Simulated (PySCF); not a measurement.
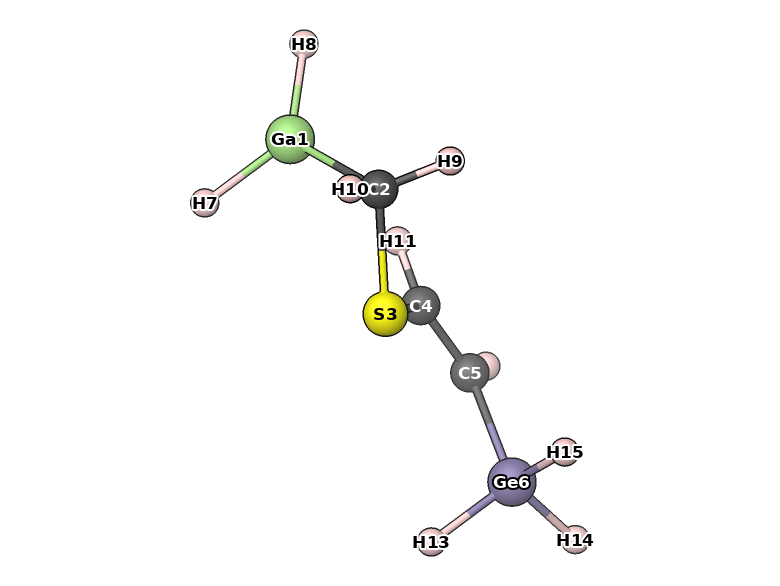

C4 lies behind S3. The molecule seen a little off the S3–C4 bond, S3 in front. Atoms fade into the background with distance from the viewer. Computed geometry: GFN2-xTB optimisation. No frequency run is at hand to confirm it as a minimum.

**What is the torsion angle C2–S3–C4–C5? The sign is positive where the front bond must turn clockwise to cover the back bond.**

153°, antiperiplanar (anti).

The TDDFT PBE0/def2-SVPD run behind this (15 atoms in its input) took 59 s of wall time on one thread of Arm Neoverse V1, with a peak memory of 0.92 GiB. The host was shared, so the time is rough.
